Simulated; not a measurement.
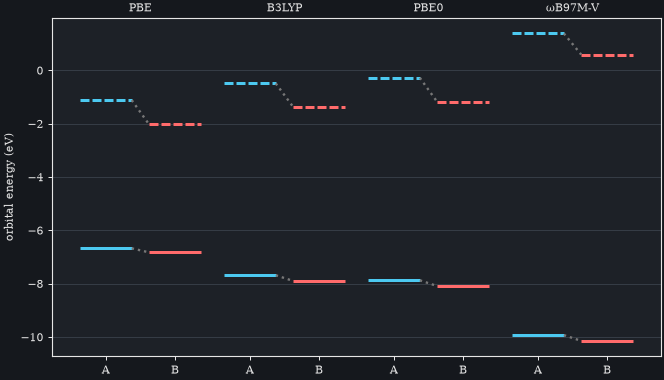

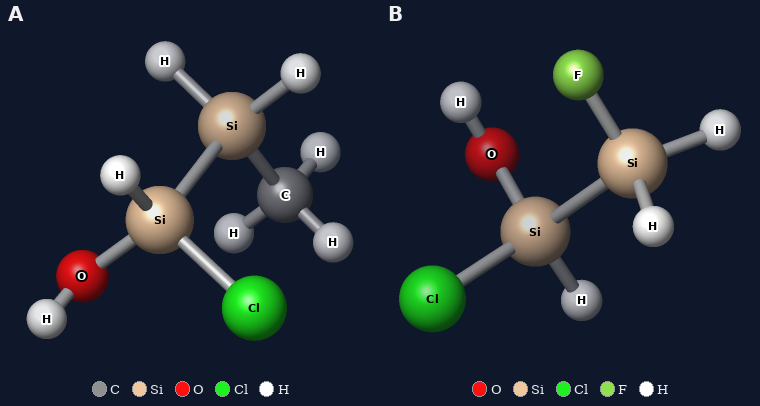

One change: A, CH₇ClOSi₂ (SMILES C[SiH2][Si@@H](O)Cl), becomes B, Si₂H₄OClF (SMILES O[Si@H](Cl)[SiH2]F). CH₃ on Si is replaced by F. HOMO (solid) and LUMO (dashed) computed in def2-TZVPP at PBE0-D4/def2-TZVP geometries, both minima by their frequencies, gas phase. Empty levels above zero depend strongly on the basis.

**What does the change do to HOMO and LUMO?**

PBE: the HOMO falls by 0.15 eV, the LUMO falls by 0.91 eV, and the separation goes from 5.56 to 4.80 eV. B3LYP: the HOMO falls by 0.21 eV, the LUMO falls by 0.87 eV, and the separation goes from 7.19 to 6.53 eV. PBE0: the HOMO falls by 0.22 eV, the LUMO falls by 0.90 eV, and the separation goes from 7.60 to 6.91 eV. ωB97M-V: the HOMO falls by 0.22 eV, the LUMO falls by 0.79 eV, and the separation goes from 11.31 to 10.74 eV.

**Do the functionals agree on the effect?**

They agree on the direction for both levels; the HOMO shift lies between −0.22 and −0.15 eV and the LUMO shift between −0.91 and −0.79 eV, while the separations themselves differ by up to 5.9 eV between functionals.

Note: one conformer of each flexible molecule.
